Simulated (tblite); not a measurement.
Geometry relaxation, with input and output: Si3H3O2F3 (part 1 of 2)

- system: Si3H3O2F3, multiplicity 3
- method: GFN2-xTB geometry optimisation, gas phase (tblite 0.8.0)

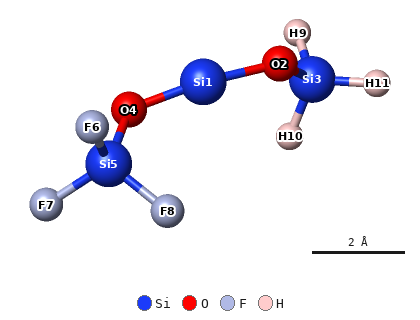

**Figure 1.** The starting structure (ball-and-stick view, seen at a tilt; atoms are numbered from 1 in the order of the input). Bond lengths as drawn: F–Si 1.66 to 1.71 Å, H–Si 1.41 to 1.42 Å and O–Si 1.75 to 1.78 Å.

Input
```
{"job": {"kind": "relax", "xc": "GFN2-xTB", "basis": "xTB"}, "charge": 0, "multiplicity": 3}
Si     0.715718     0.816157    -0.883052
O      1.026724    -0.893704    -1.279737
Si     0.323588    -1.767537    -2.618758
O      0.154696     2.452235    -0.632244
Si    -0.691840     3.024707     0.817997
F      0.430811     3.538944     1.939534
F     -1.721109     4.318342     0.393214
F     -1.584420     1.776945     1.457929
H      1.066790    -1.542244    -3.802316
H     -1.008779    -1.330464    -2.809184
H      0.307522    -3.153400    -2.351862
```

The first line tells a small driver script what to run in tblite; the rest is the geometry in Å.

Launch command:
```bash
OMP_NUM_THREADS=1 python <driver script> task.json out
```

Output
```
step      E/eV     max force
  0    -794.90361    3.605
  1    -795.56892    2.860
  2    -795.88185    5.279
  3    -796.15483    1.188
  4    -796.22007    0.926
  5    -796.36304    1.690
  6    -796.44901    1.080
  7    -796.53949    1.389
  8    -796.61043    1.073
  9    -796.70142    0.746
 10    -796.72600    0.466
 11    -796.77842    0.873
 12    -796.82235    1.111
 13    -796.87771    1.115
 14    -796.90671    0.349
 15    -796.91317    0.233
 16    -796.91918    0.379
 17    -796.92687    0.423
 18    -796.93723    0.332
 19    -796.94294    0.131
 20    -796.94436    0.086
 21    -796.94511    0.090
 22    -796.94618    0.085
 23    -796.94710    0.068
 24    -796.94765    0.062
 25    -796.94790    0.046
 26    -796.94809    0.045
 27    -796.94829    0.041
 28    -796.94854    0.054
 29    -796.94881    0.048
 30    -796.94908    0.042
 31    -796.94934    0.047
 32    -796.94962    0.049
 33    -796.95000    0.073
 34    -796.95061    0.096
 35    -796.95143    0.101
 36    -796.95222    0.075
 37    -796.95276    0.043
 38    -796.95308    0.061
 39    -796.95350    0.075
 40    -796.95438    0.102
 41    -796.95638    0.157
 42    -796.95799    0.257
 43    -796.96099    0.193
 44    -796.96345    0.144
 45    -796.96450    0.158
 46    -796.96509    0.189
 47    -796.96661    0.116
 48    -796.96823    0.156
 49    -796.96999    0.168
 50    -796.97124    0.094
 51    -796.97150    0.062
 52    -796.97173    0.046
 53    -796.97205    0.055
 54    -796.97255    0.048
 55    -796.97302    0.051
 56    -796.97323    0.046
 57    -796.97336    0.038
 58    -796.97364    0.065
 59    -796.97404    0.074
 60    -796.97459    0.073
 61    -796.97506    0.046
 62    -796.97534    0.048
 63    -796.97552    0.052
 64    -796.97578    0.068
 65    -796.97613    0.060
 66    -796.97659    0.058
 67    -796.97699    0.041
 68    -796.97718    0.029
 69    -796.97732    0.033
 70    -796.97745    0.034
 71    -796.97759    0.035
 72    -796.97781    0.053
 73    -796.97813    0.062
 74    -796.97845    0.050
 75    -796.97865    0.035
 76    -796.97877    0.038
 77    -796.97891    0.041
 78    -796.97925    0.061
 79    -796.98003    0.096
 80    -796.98164    0.136
 81    -796.98396    0.166
 82    -796.98745    0.163
 83    -796.99159    0.258
 84    -796.99107    0.243
 85    -796.99547    0.279
 86    -796.99734    0.204
 87    -796.99957    0.099
 88    -797.00277    0.260
 89    -797.00704    0.150
 90    -797.01298    0.135
 91    -797.01603    0.111
 92    -797.01698    0.101
 93    -797.01672    0.168
 94    -797.01758    0.060
 95    -797.01764    0.061
 96    -797.01783    0.030
 97    -797.01804    0.040
 98    -797.01815    0.030
 99    -797.01822    0.019
100    -797.01826    0.025
101    -797.01831    0.032
102    -797.01837    0.035
103    -797.01846    0.026
104    -797.01855    0.032
105    -797.01864    0.042
106    -797.01874    0.054
107    -797.01890    0.056
108    -797.01909    0.051
109    -797.01934    0.049
110    -797.01964    0.059
111    -797.02003    0.075
112    -797.02067    0.099
113    -797.02153    0.222
114    -797.02303    0.174
115    -797.02700    0.242
116    -797.03152    0.242
117    -797.03388    0.199
118    -797.03450    0.097
119    -797.03601    0.315
120    -797.03937    0.124
121    -797.04139    0.126
122    -797.04755    0.361
123    -797.05259    0.263
124    -797.05461    0.249
125    -797.05641    0.119
126    -797.05715    0.266
127    -797.05884    0.086
128    -797.05987    0.087
129    -797.06130    0.116
130    -797.06201    0.078
131    -797.06248    0.057
132    -797.06286    0.056
133    -797.06314    0.049
134    -797.06333    0.034
135    -797.06344    0.023
136    -797.06352    0.028
137    -797.06358    0.024
138    -797.06362    0.017
139    -797.06364    0.014
140    -797.06367    0.015
141    -797.06372    0.022
142    -797.06378    0.037
143    -797.06388    0.044
144    -797.06399    0.045
145    -797.06414    0.054
146    -797.06435    0.057
147    -797.06471    0.057
148    -797.06527    0.059
149    -797.06595    0.068
150    -797.06645    0.056
151    -797.06674    0.063
152    -797.06688    0.095
153    -797.06729    0.050
154    -797.06777    0.061
155    -797.06863    0.059
156    -797.06945    0.066
157    -797.06991    0.062
158    -797.07045    0.045
159    -797.07076    0.055
160    -797.07101    0.048
161    -797.07122    0.049
162    -797.07140    0.036
163    -797.07150    0.026
164    -797.07159    0.027
165    -797.07166    0.022
166    -797.07170    0.018
167    -797.07175    0.014
168    -797.07178    0.016
169    -797.07182    0.016
170    -797.07186    0.015
171    -797.07189    0.013
172    -797.07192    0.017
173    -797.07195    0.013
174    -797.07196    0.007
```

Trajectory as extended XYZ (Å, eV, eV/Å), 26 frames, from step=0 to step=174
```
11
Properties=species:S:1:pos:R:3:forces:R:3 step=0 energy=-794.90361
Si    0.7157    0.8162   -0.8831    0.7670  -0.8010  -0.1540
O     1.0267   -0.8937   -1.2797   -1.6060   0.7450  -1.4150
Si    0.3236   -1.7675   -2.6188    1.0730   1.0640   1.6780
O     0.1547    2.4522   -0.6322   -1.8240   0.1740   3.1050
Si   -0.6918    3.0247    0.8180    0.4560   0.2970  -1.3920
F     0.4308    3.5389    1.9395   -1.8710  -0.7870  -1.6840
F    -1.7211    4.3183    0.3932    1.9160  -2.4630   0.8720
F    -1.5844    1.7769    1.4579    1.2620   1.9400  -0.8660
H     1.0668   -1.5422   -3.8023    0.6640   0.3410  -0.7360
H    -1.0088   -1.3305   -2.8092   -1.0010   0.4810   0.0030
H     0.3075   -3.1534   -2.3519    0.1630  -0.9900   0.5900
11
Properties=species:S:1:pos:R:3:forces:R:3 step=7 energy=-796.53949
Si    0.8848    0.8335   -0.8533    1.0900  -0.8240  -0.2500
O     0.7657   -0.6883   -1.4307   -0.2060  -0.1620  -0.1590
Si    0.3032   -1.7504   -2.6359    0.0030   0.2640   0.1830
O     0.0732    2.2144   -0.4772   -0.3980   0.7000  -0.0310
Si   -0.6353    2.9647    0.7202   -0.3400  -0.0810   0.5250
F     0.3185    3.5170    1.8439    0.3130   0.0450  -0.0480
F    -1.5938    4.1709    0.4143    0.0410   0.0880  -0.4370
F    -1.5546    1.9117    1.4468   -0.3230  -0.2370   0.2550
H     1.1387   -1.4877   -3.8028    0.0270  -0.0330   0.0120
H    -1.0592   -1.2908   -2.7889   -0.3570  -0.0930  -0.2330
H     0.3785   -3.1551   -2.2049    0.1500   0.3320   0.1820
11
Properties=species:S:1:pos:R:3:forces:R:3 step=14 energy=-796.90671
Si    1.1738    0.8576   -0.8235   -0.0890   0.0900   0.0140
O     0.5636   -0.4765   -1.5021   -0.0630  -0.1560  -0.1510
Si    0.2151   -1.6245   -2.6348   -0.0300   0.1280  -0.0080
O     0.0741    2.0338   -0.3850    0.1040  -0.2730  -0.1910
Si   -0.6773    2.8112    0.7617    0.0910   0.1190   0.1480
F     0.3734    3.4670    1.7391    0.0650  -0.0600   0.2250
F    -1.4648    4.0487    0.1965   -0.1810  -0.0240  -0.1880
F    -1.6813    1.9122    1.5854    0.0370   0.0670  -0.0200
H     1.1488   -1.4841   -3.7555   -0.1300   0.1300  -0.0110
H    -1.2048   -1.3863   -2.9299    0.2540  -0.0350   0.0080
H     0.4989   -2.9191   -2.0204   -0.0570   0.0130   0.1730
11
Properties=species:S:1:pos:R:3:forces:R:3 step=21 energy=-796.94511
Si    1.1998    0.8545   -0.8322   -0.0160   0.0250   0.0070
O     0.5216   -0.4321   -1.5332    0.0080  -0.0480  -0.0420
Si    0.2159   -1.6072   -2.6297   -0.0150  -0.0060  -0.0420
O     0.0653    1.9653   -0.3601    0.0830   0.0130  -0.0310
Si   -0.6516    2.8049    0.7648   -0.0230  -0.0020   0.0480
F     0.3886    3.4294    1.7756   -0.0250   0.0120   0.0140
F    -1.4674    3.9803    0.1081    0.0050   0.0270  -0.0370
F    -1.6804    1.9506    1.6016   -0.0260   0.0010   0.0620
H     1.1175   -1.4371   -3.7652    0.0040   0.0280  -0.0360
H    -1.1893   -1.4111   -2.9646    0.0010   0.0020   0.0030
H     0.4997   -2.8574   -1.9335    0.0030  -0.0510   0.0540
11
Properties=species:S:1:pos:R:3:forces:R:3 step=28 energy=-796.94854
Si    1.1928    0.8520   -0.8381   -0.0080   0.0030  -0.0050
O     0.5339   -0.4462   -1.5388    0.0030   0.0190   0.0060
Si    0.2178   -1.6173   -2.6385    0.0000   0.0020   0.0360
O     0.0835    1.9846   -0.3572    0.0160  -0.0190   0.0200
Si   -0.6554    2.8055    0.7706    0.0100  -0.0010  -0.0040
F     0.3752    3.4334    1.7887   -0.0170   0.0240   0.0200
F    -1.4639    3.9771    0.0957   -0.0030  -0.0030  -0.0020
F    -1.6828    1.9583    1.6185    0.0060   0.0090  -0.0100
H     1.1093   -1.4302   -3.7774    0.0260  -0.0100  -0.0460
H    -1.1862   -1.4157   -2.9677   -0.0400  -0.0030  -0.0090
H     0.4956   -2.8615   -1.9243    0.0080  -0.0200  -0.0080
11
Properties=species:S:1:pos:R:3:forces:R:3 step=35 energy=-796.95143
Si    1.2055    0.8463   -0.8525   -0.0020   0.0180   0.0210
O     0.5285   -0.4381   -1.5619   -0.0060   0.0090  -0.0160
Si    0.2155   -1.6219   -2.6477   -0.0390  -0.0790  -0.0230
O     0.1203    1.9725   -0.3114   -0.0130   0.0520   0.0860
Si   -0.6471    2.8136    0.7835   -0.0220  -0.0040  -0.0170
F     0.3335    3.4789    1.8275    0.0110  -0.0030  -0.0430
F    -1.4569    3.9657    0.0727    0.0370  -0.0430   0.0050
F    -1.6868    1.9753    1.6260    0.0040  -0.0100  -0.0300
H     1.0992   -1.4491   -3.8006   -0.0210   0.0050   0.0270
H    -1.1975   -1.4334   -2.9692    0.0600  -0.0050   0.0210
H     0.5055   -2.8698   -1.9350   -0.0080   0.0600  -0.0310
11
Properties=species:S:1:pos:R:3:forces:R:3 step=42 energy=-796.95799
Si    1.2504    0.8184   -0.8793   -0.2480  -0.0660  -0.0040
O     0.4387   -0.3143   -1.7201    0.0710   0.0360   0.0010
Si    0.1917   -1.6287   -2.6715    0.1000   0.2180  -0.0180
O     0.2883    1.8700   -0.0436   -0.0130   0.0250   0.0980
Si   -0.6308    2.8032    0.8393    0.1680  -0.0120  -0.1640
F     0.2296    3.6259    1.8803   -0.0680  -0.1010  -0.0760
F    -1.3849    3.8553   -0.0678    0.0000  -0.0360   0.0500
F    -1.7436    2.0150    1.6343    0.0490   0.0000  -0.0210
H     1.0457   -1.4766   -3.8533   -0.0160  -0.0140   0.0610
H    -1.2276   -1.5077   -2.9721   -0.0400  -0.0140   0.0380
H     0.5622   -2.8205   -1.9146   -0.0020  -0.0350   0.0340
11
Properties=species:S:1:pos:R:3:forces:R:3 step=49 energy=-796.96999
Si    1.2320    0.8001   -0.8781   -0.0670  -0.0040  -0.0290
O     0.3823   -0.2219   -1.8118    0.0460  -0.0410   0.0300
Si    0.1842   -1.6031   -2.6758   -0.0180   0.0370   0.0060
O     0.3738    1.7887    0.1198   -0.0500   0.0340   0.0440
Si   -0.6133    2.7883    0.8387    0.0590  -0.1360  -0.0800
F     0.1980    3.6622    1.8687    0.0110   0.0270   0.0490
F    -1.3500    3.7821   -0.1412   -0.0120   0.0270  -0.0510
F    -1.7585    2.0281    1.6142    0.0300  -0.0140   0.0000
H     1.0281   -1.4719   -3.8617    0.0330   0.0010   0.0070
H    -1.2439   -1.5445   -2.9580   -0.0160  -0.0010   0.0320
H     0.5870   -2.7680   -1.8833   -0.0180   0.0680  -0.0070
11
Properties=species:S:1:pos:R:3:forces:R:3 step=56 energy=-796.97323
Si    1.2270    0.8001   -0.8871    0.0100   0.0450   0.0060
O     0.3675   -0.2034   -1.8255   -0.0020   0.0040   0.0090
Si    0.1739   -1.5867   -2.6829    0.0000  -0.0060   0.0120
O     0.3884    1.7524    0.1610   -0.0040   0.0090   0.0070
Si   -0.6066    2.7739    0.8331    0.0100  -0.0130  -0.0170
F     0.1879    3.6664    1.8631   -0.0200  -0.0050  -0.0070
F    -1.3298    3.7521   -0.1757    0.0200  -0.0230   0.0010
F    -1.7558    2.0214    1.6093    0.0050  -0.0040  -0.0030
H     1.0368   -1.4624   -3.8570   -0.0190   0.0020   0.0020
H    -1.2589   -1.5505   -2.9445    0.0060   0.0120  -0.0070
H     0.5893   -2.7233   -1.8622   -0.0060  -0.0210  -0.0040
11
Properties=species:S:1:pos:R:3:forces:R:3 step=63 energy=-796.97552
Si    1.2256    0.8366   -0.9107    0.0470  -0.0030  -0.0220
O     0.3598   -0.1799   -1.8301   -0.0010  -0.0030   0.0080
Si    0.1655   -1.5731   -2.6736    0.0030   0.0000   0.0000
O     0.4236    1.7183    0.2257    0.0310  -0.0110   0.0070
Si   -0.5964    2.7538    0.8362   -0.0110   0.0040   0.0090
F     0.1509    3.6900    1.8620   -0.0050  -0.0250  -0.0040
F    -1.2860    3.6937   -0.2288   -0.0350   0.0250  -0.0220
F    -1.7575    2.0065    1.5981   -0.0070   0.0000   0.0040
H     1.0148   -1.4541   -3.8574    0.0010   0.0080   0.0070
H    -1.2662   -1.5454   -2.9389   -0.0150   0.0180   0.0120
H     0.5856   -2.7064   -1.8509   -0.0060  -0.0110   0.0010
11
Properties=species:S:1:pos:R:3:forces:R:3 step=70 energy=-796.97745
Si    1.2440    0.8640   -0.9333    0.0100  -0.0140   0.0050
O     0.3754   -0.1946   -1.8008    0.0150   0.0200   0.0030
Si    0.1638   -1.5721   -2.6628   -0.0130   0.0020   0.0060
O     0.4353    1.7191    0.2209    0.0050   0.0210  -0.0100
Si   -0.5997    2.7461    0.8241   -0.0040  -0.0020  -0.0130
F     0.1380    3.6795    1.8586    0.0090   0.0030   0.0110
F    -1.2934    3.6943   -0.2335   -0.0020  -0.0320   0.0110
F    -1.7539    1.9879    1.5857   -0.0100  -0.0020  -0.0170
H     1.0118   -1.4458   -3.8462    0.0010   0.0000  -0.0020
H    -1.2695   -1.5109   -2.9198   -0.0020  -0.0050   0.0070
H     0.5680   -2.7275   -1.8614   -0.0090   0.0080  -0.0010
```

Timing: the GFN2-xTB geometry optimisation behind this (11 atoms in its input) took 3.5 s of wall time on one thread of Arm Neoverse V1. The host was shared with other jobs.
